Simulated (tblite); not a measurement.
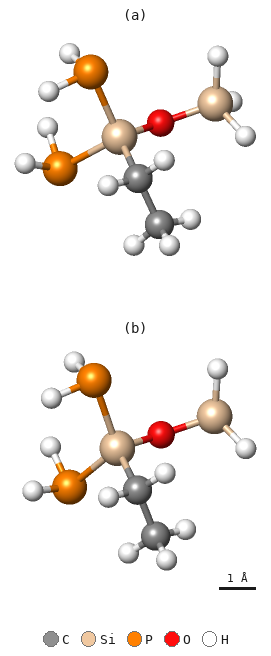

The structure of C2H12OP2Si2 before (top) and after (bottom) a relaxation, at one scale.

Style: ball-and-stick. Shown at a tilt.

The calculation used GFN2-xTB geometry optimisation, gas phase in tblite 0.8.0. 

### Describe what moved and what it gained.

The largest move after the best rigid fit is that of an H atom, 0.56 Å. Largest moves by element: H 0.56 Å, P 0.36 Å, O 0.18 Å, C 0.12 Å, Si 0.11 Å. Among the contacts that change: P–Si 2.223 → 2.268 Å, C–Si 1.867 → 1.912 Å, H–P 1.428 → 1.388 Å, H–Si 1.490 → 1.461 Å. Among the angles between lasting bonds that change: P–Si–P 105.8° → 121.0°, Si–O–Si 140.4° → 150.7°, O–Si–H 110.0° → 102.7°. Over 91 geometry steps the energy falls by 8.11 kcal/mol.

The GFN2-xTB geometry optimisation behind this (19 atoms in its input) took 1.6 s of wall time on one thread of Arm Neoverse N1, with a peak memory of 0.18 GiB. The host was shared with other jobs, which can slow a run.
